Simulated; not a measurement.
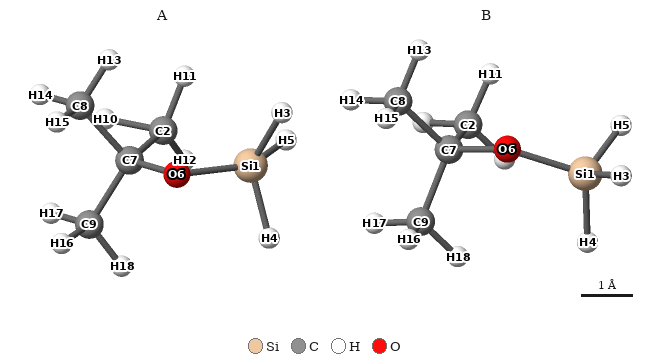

Two geometries of C₄H₁₂OSi (started from a transition state, displaced along its imaginary mode), drawn at one scale. One is the start of a relaxation, the other its converged end. Style: ball-and-stick. Shown at a tilt.

The calculation used RKS PBE0-D4/def2-TZVP. (force threshold 0.005 eV/Å; at most 200 steps)

Q: Which geometry has the lower energy?

A: Structure B is the relaxed one. The energy falls by 59.1 kcal/mol in 19 accepted moves (21 points after the start). The largest force component goes from 5.1 to 0.0015 eV/Å. The line search rejected the trial steps at points 9, 19 of the run, counted from 0. The largest move after the best rigid fit is that of H3, 1.40 Å. Largest moves by element: H 1.40 Å, O 0.63 Å, C 0.47 Å, Si 0.31 Å. Among the contacts that change: Si1–C2 2.373 → 3.143 Å, Si1–C7 2.385 → 2.768 Å, C2–H10 1.235 → 1.092 Å, C2–C7 1.601 → 1.521 Å. Bond angles that change, for instance: H5–Si1–O6 147.2° → 112.3°, Si1–O6–C7 100.0° → 128.7°, C7–C2–H10 87.8° → 110.5°. Among other motions, groups turn about Si1–O6 by about 60°, O6–C7 by about 30°. The run took about 30 s of wall time on a shared GPU.

Hardware: one NVIDIA H100 GPU, with 4 threads of AMD EPYC 7R13. The host and GPU were shared, and the program was a development build.
